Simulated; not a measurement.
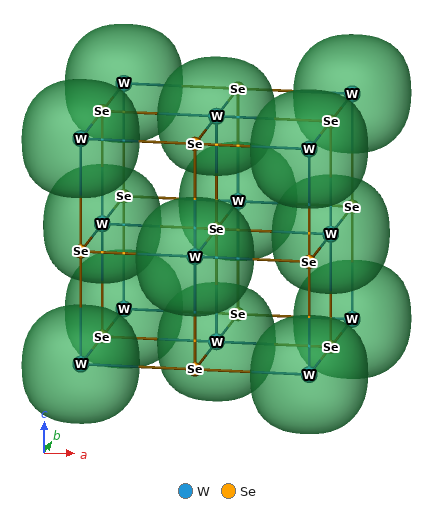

*WSe. Isosurfaces of the spin density (up minus down) at +0.08 (green) and −0.08 e/Å³ (red), seen slightly off an axis. Sticks mark near contacts.*

Space group Fm-3m; started from the rock salt prototype, which need not be the ambient phase; computed pressure about 22 GPa in this cell; Hubbard U of 4 eV on W d only; spin-polarised.

Method: DFT PBEsol+U, scalar-relativistic, plane waves, PAW.

The density is the valence pseudo-density of a PAW calculation; it isn't the true density close to the nuclei.

### Where is the spin, and how is it ordered?

The largest spin moments sit on W: +2.2 μB (×4) in one cell of 8 atoms: parallel main moments, as the calculation's own cell holds one site of this kind. The cell of the calculation (2 atoms) carries 3.2 μB of net spin moment. Only one sign reaches the isovalue.

The PBEsol+U single point behind this (2 atoms in its input) took 26 s of wall time on one thread of Intel Xeon Platinum 8259CL (Skylake/Cascade Lake), with a peak memory of 0.49 GiB. The host was shared, and the program was a development build.
